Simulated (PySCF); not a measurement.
**Geometry relaxation, with input and output: N₂H₇F**

- system: N₂H₇F, SMILES F.N.N
- method: PBE0-D3(BJ)/def2-TZVPD geometry optimisation, gas phase (PySCF 2.14.0)

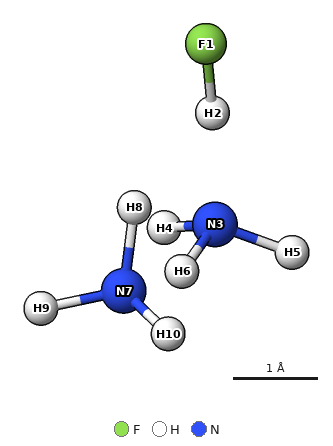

**Figure 1.** The starting structure (ball-and-stick view, seen at an oblique angle; atoms are numbered from 1 in the order of the input). Bond lengths as drawn: F–H 1.01 Å and H–N 0.98 to 1.03 Å.

Input file:
```
{"job": {"xc": "PBE0", "basis": "def2-TZVPD", "d3": "d3bj", "grid": 2, "kind": "geom", "shake": 0.01}, "charge": 0, "multiplicity": 1, "parts": [{"atoms": "0-1", "charge": 0, "multiplicity": 1}, {"atoms": "2-5", "charge": 0, "multiplicity": 1}, {"atoms": "6-9", "charge": 0, "multiplicity": 1}]}
F      0.125201     0.336855     0.237823
H     -0.738264    -0.134106    -0.003666
N     -1.894459    -1.003590    -0.411482
H     -2.489891    -1.219788     0.336859
H     -2.395238    -0.678544    -1.216818
H     -1.350292    -1.837363    -0.658748
N      0.315612    -2.815870    -0.902761
H      0.863530    -2.009258    -0.594904
H      0.536546    -3.584370    -0.274849
H      0.625678    -3.052415    -1.824236
```

The first line tells a small driver script what to run in PySCF; the rest is the geometry in Å.

Machine: 1 CPU thread, shared host.

Launch command:
```bash
OMP_NUM_THREADS=1 python <driver script> task.json out
```

Output:
```
step   0  E = -213.45865735  max force = 0.025830
step   1  E = -213.46111135  max force = 0.005675
step   2  E = -213.46116791  max force = 0.001337
step   3  E = -213.46122249  max force = 0.000840
step   4  E = -213.46124437  max force = 0.001339
step   5  E = -213.46127611  max force = 0.000737
step   6  E = -213.46131319  max force = 0.001397
step   7  E = -213.46132283  max force = 0.000874
step   8  E = -213.46132593  max force = 0.000258
optimisation converged
```

Trajectory as extended XYZ (Å, eV, eV/Å), 9 frames, from step=0 to step=8:
```
10
Properties=species:S:1:pos:R:3:forces:R:3 step=0 energy=-5808.50593
F     0.1252    0.3369    0.2378   -0.3839  -0.2782  -0.1296
H    -0.7383   -0.1341   -0.0037    0.4280   0.3074   0.1143
N    -1.8945   -1.0036   -0.4115    1.3282   0.1977  -0.7420
H    -2.4899   -1.2198    0.3369   -1.1261  -0.2163   0.9941
H    -2.3952   -0.6785   -1.2168   -0.3699   0.1013  -0.1518
H    -1.3503   -1.8374   -0.6587   -0.0122  -0.0493  -0.0799
N     0.3156   -2.8159   -0.9028    0.0829   0.2642   0.7228
H     0.8635   -2.0093   -0.5949   -0.1663  -0.1847  -0.0627
H     0.5365   -3.5844   -0.2748    0.0110   0.0934  -0.2118
H     0.6257   -3.0524   -1.8242    0.2083  -0.2355  -0.4534
10
Properties=species:S:1:pos:R:3:forces:R:3 step=1 energy=-5808.57270
F     0.1884    0.2366    0.1878    0.2918   0.1243   0.0641
H    -0.6966   -0.1203   -0.0037   -0.2457  -0.1445  -0.0696
N    -1.9688   -0.9678   -0.3969   -0.0700   0.0674  -0.0602
H    -2.6186   -1.1760    0.3487   -0.0163  -0.0280   0.0766
H    -2.5090   -0.6346   -1.1861    0.0431   0.0006  -0.0068
H    -1.4843   -1.8275   -0.6659    0.0090  -0.0489  -0.0127
N     0.3665   -2.8247   -0.8921   -0.0225  -0.0282  -0.0443
H     0.8290   -1.9777   -0.5749    0.0038   0.0409   0.0172
H     0.6490   -3.5734   -0.2715    0.0066  -0.0010   0.0180
H     0.7373   -3.0472   -1.8085    0.0001   0.0173   0.0176
10
Properties=species:S:1:pos:R:3:forces:R:3 step=2 energy=-5808.57424
F     0.1966    0.2429    0.1901   -0.0020  -0.0475  -0.0187
H    -0.6858   -0.1349   -0.0083   -0.0540   0.0159   0.0017
N    -1.9780   -0.9704   -0.3984    0.0687   0.0098   0.0010
H    -2.6247   -1.1775    0.3521    0.0083   0.0051   0.0028
H    -2.5130   -0.6340   -1.1892    0.0133   0.0040   0.0099
H    -1.4932   -1.8314   -0.6671   -0.0277  -0.0162  -0.0063
N     0.3636   -2.8207   -0.8917   -0.0101   0.0029  -0.0013
H     0.8207   -1.9706   -0.5722   -0.0055   0.0066   0.0036
H     0.6485   -3.5677   -0.2696    0.0025   0.0094   0.0034
H     0.7391   -3.0402   -1.8066    0.0064   0.0101   0.0039
10
Properties=species:S:1:pos:R:3:forces:R:3 step=3 energy=-5808.57573
F     0.1978    0.2298    0.1847   -0.0432  -0.0274  -0.0136
H    -0.6948   -0.1361   -0.0094    0.0353  -0.0220  -0.0055
N    -1.9692   -0.9724   -0.3981    0.0034  -0.0133   0.0311
H    -2.6151   -1.1736    0.3558    0.0131   0.0205  -0.0322
H    -2.5021   -0.6293   -1.1872   -0.0122   0.0082   0.0090
H    -1.4975   -1.8402   -0.6697    0.0068   0.0173   0.0054
N     0.3607   -2.8147   -0.8905    0.0070   0.0036   0.0173
H     0.8129   -1.9622   -0.5687   -0.0221   0.0012  -0.0005
H     0.6478   -3.5602   -0.2673    0.0013   0.0100  -0.0063
H     0.7411   -3.0312   -1.8038    0.0106   0.0019  -0.0047
10
Properties=species:S:1:pos:R:3:forces:R:3 step=4 energy=-5808.57632
F     0.1943    0.2156    0.1784    0.0545  -0.0005   0.0028
H    -0.6987   -0.1541   -0.0162   -0.0041   0.0086   0.0037
N    -1.9614   -0.9662   -0.3945   -0.0570  -0.0688   0.0042
H    -2.6077   -1.1644    0.3595    0.0118   0.0214  -0.0174
H    -2.4942   -0.6197   -1.1821   -0.0101   0.0153   0.0003
H    -1.4964   -1.8371   -0.6680    0.0015   0.0090   0.0004
N     0.3581   -2.8087   -0.8892    0.0081   0.0079   0.0153
H     0.7993   -1.9515   -0.5642   -0.0147   0.0008  -0.0011
H     0.6495   -3.5513   -0.2646    0.0017   0.0053  -0.0048
H     0.7462   -3.0205   -1.8003    0.0084   0.0010  -0.0032
10
Properties=species:S:1:pos:R:3:forces:R:3 step=5 energy=-5808.57718
F     0.2020    0.2042    0.1741   -0.0096  -0.0190  -0.0071
H    -0.6962   -0.1575   -0.0170    0.0379   0.0086   0.0053
N    -1.9660   -0.9683   -0.3951   -0.0179  -0.0195  -0.0012
H    -2.6109   -1.1616    0.3606   -0.0022   0.0049  -0.0030
H    -2.4977   -0.6162   -1.1808   -0.0061   0.0029   0.0002
H    -1.5030   -1.8399   -0.6696   -0.0073   0.0102   0.0007
N     0.3575   -2.8040   -0.8878    0.0034   0.0032   0.0014
H     0.7895   -1.9431   -0.5606   -0.0076   0.0047   0.0008
H     0.6522   -3.5444   -0.2625    0.0041   0.0008   0.0004
H     0.7513   -3.0122   -1.7975    0.0054   0.0032   0.0025
10
Properties=species:S:1:pos:R:3:forces:R:3 step=6 energy=-5808.57819
F     0.2194    0.1699    0.1619   -0.0718  -0.0307  -0.0153
H    -0.6888   -0.1730   -0.0223    0.0673   0.0125   0.0106
N    -1.9771   -0.9679   -0.3946    0.0346   0.0401  -0.0107
H    -2.6193   -1.1519    0.3646   -0.0190  -0.0156   0.0182
H    -2.5072   -0.6046   -1.1762   -0.0041  -0.0087  -0.0045
H    -1.5228   -1.8423   -0.6729   -0.0155   0.0008   0.0003
N     0.3572   -2.7904   -0.8837   -0.0059  -0.0045  -0.0121
H     0.7647   -1.9199   -0.5504    0.0063   0.0048   0.0031
H     0.6612   -3.5251   -0.2563    0.0062  -0.0021   0.0048
H     0.7666   -2.9881   -1.7889    0.0017   0.0034   0.0055
10
Properties=species:S:1:pos:R:3:forces:R:3 step=7 energy=-5808.57846
F     0.2244    0.1576    0.1576   -0.0449  -0.0179  -0.0053
H    -0.6856   -0.1787   -0.0232    0.0368   0.0092   0.0000
N    -1.9818   -0.9649   -0.3945    0.0277   0.0293  -0.0033
H    -2.6234   -1.1481    0.3657   -0.0138  -0.0119   0.0132
H    -2.5129   -0.6005   -1.1749   -0.0018  -0.0040  -0.0037
H    -1.5319   -1.8409   -0.6742   -0.0097  -0.0026  -0.0006
N     0.3588   -2.7865   -0.8823   -0.0063  -0.0036  -0.0078
H     0.7593   -1.9134   -0.5470    0.0058   0.0025   0.0019
H     0.6660   -3.5194   -0.2545    0.0047  -0.0024   0.0034
H     0.7730   -2.9806   -1.7861    0.0016   0.0014   0.0023
10
Properties=species:S:1:pos:R:3:forces:R:3 step=8 energy=-5808.57854
F     0.2257    0.1509    0.1579    0.0031   0.0039  -0.0048
H    -0.6838   -0.1801   -0.0269   -0.0067  -0.0063   0.0132
N    -1.9847   -0.9617   -0.3932    0.0043   0.0062  -0.0110
H    -2.6270   -1.1466    0.3667    0.0014   0.0016   0.0031
H    -2.5167   -0.5975   -1.1734   -0.0023  -0.0012   0.0001
H    -1.5385   -1.8390   -0.6745   -0.0010  -0.0016   0.0003
N     0.3609   -2.7857   -0.8819   -0.0025   0.0004  -0.0008
H     0.7593   -1.9118   -0.5456    0.0006  -0.0008   0.0010
H     0.6701   -3.5180   -0.2541    0.0016  -0.0011   0.0002
H     0.7772   -2.9779   -1.7851    0.0015  -0.0010  -0.0014
```

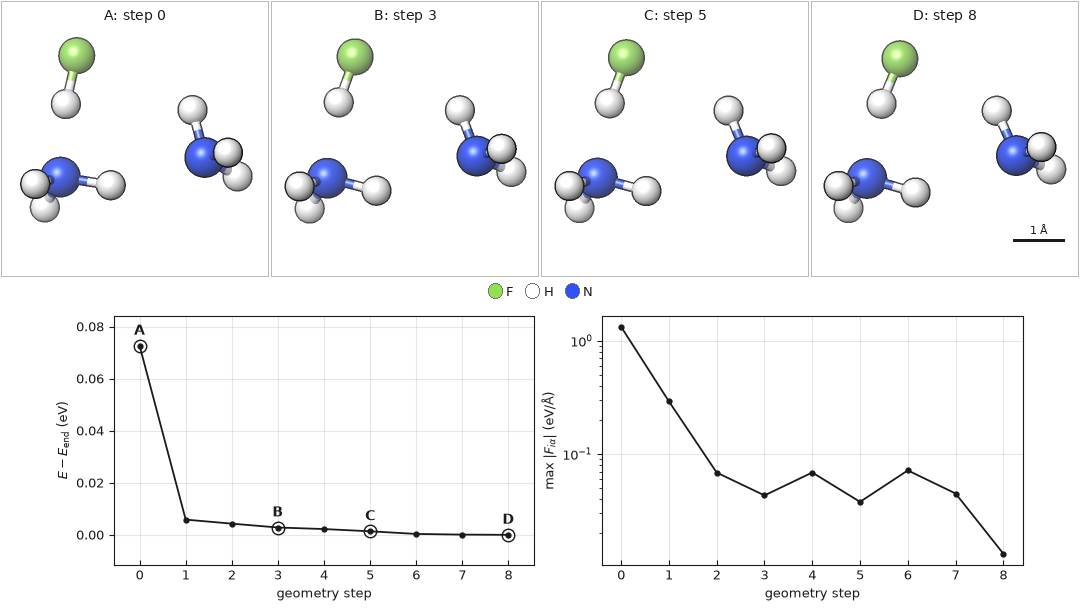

**Figure 2.** Frames of the relaxation (ball-and-stick view, seen at a tilt) above the curves, on which the letters mark them (steps are counted from 0).

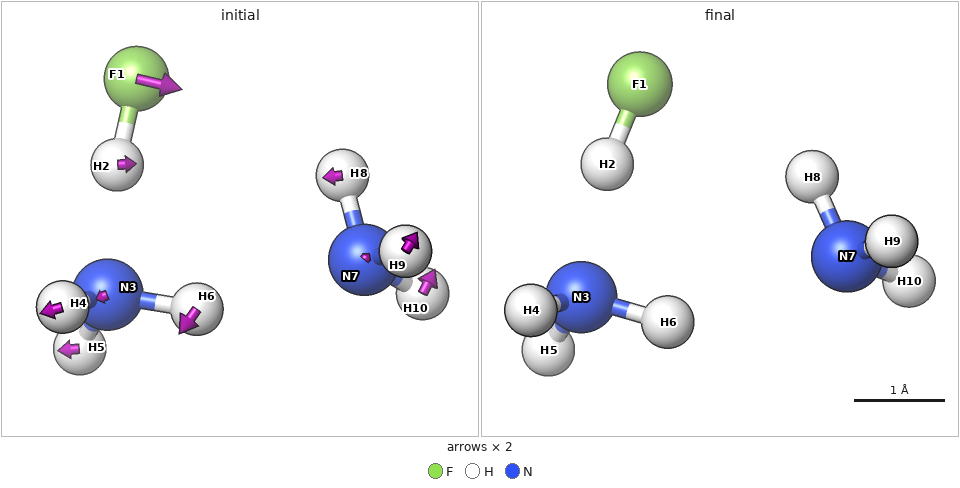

**Figure 3.** Before (left) and after (right) the relaxation, at one scale (ball-and-stick view, seen at a tilt). The pink arrows give the displacements, magnified 2 times. The atom that moves furthest after the best rigid fit is F1 (0.27 Å). By element the largest moves are F 0.27 Å, H 0.18 Å, N 0.08 Å. Distances before and after: N3–H4 0.980 → 1.012 Å, F1–H2 1.013 → 0.985 Å, N3–H5 1.003 → 1.012 Å, N7–H8 1.023 → 1.018 Å. Among the angles that change: H4–N3–H5 112.4° → 108.1°. The energy falls by 0.073 eV in 8 geometry steps. The largest force component goes from 1.3 to 0.013 eV/Å. (Atoms are counted from 1 in the order of the input.)

Results in brief:

- outcome: converged
- total energy: −213.461326 hartree
- dipole moment: 3.43 D
- point group: Cs
- wall time: 1.9 min
- peak memory: 0.66 GiB

Hardware: one thread of Arm Neoverse N1. The machine was shared with other jobs.
